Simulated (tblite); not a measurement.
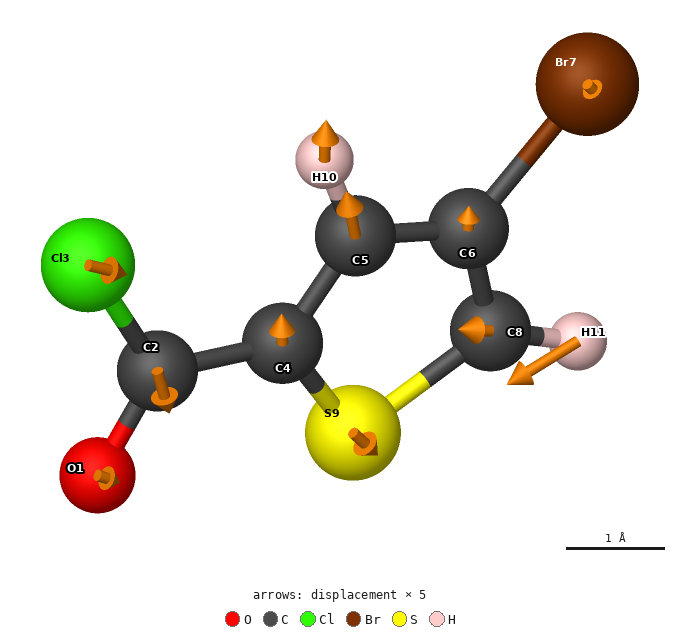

This is a relaxation of C5H2BrClOS. The starting structure is drawn; orange arrows show the displacements, magnified 5 times. The two geometries are superimposed by the best rigid fit.

Style: ball-and-stick. Shown from a free direction.

Level of theory: tblite 0.8.0, GFN2-xTB geometry optimisation, gas phase. 

Q: Atoms of which element are displaced furthest, and by how much?

A: Hydrogen: up to 0.18 Å, against 0.12 Å for carbon.

Q: What happened in the run?

A: After 27 geometry steps the energy has fallen by 25.0 kcal/mol. The largest move after the best rigid fit is that of H11, 0.18 Å. By element the largest moves are H 0.18 Å, C 0.12 Å, Cl 0.11 Å, S 0.09 Å, O 0.06 Å, Br 0.05 Å. Some distances before and after: C4–S9 1.583 → 1.740 Å, O1–C2 1.271 → 1.190 Å, C8–S9 1.781 → 1.705 Å, C6–Br7 1.931 → 1.887 Å. Among the angles between lasting bonds that change: S9–C8–H11 132.1° → 120.8°, Cl3–C2–C4 122.5° → 112.3°, C6–C8–S9 103.3° → 112.1°. The run took 0.39 s on 1 thread of Arm Neoverse N1, with other jobs on the host.
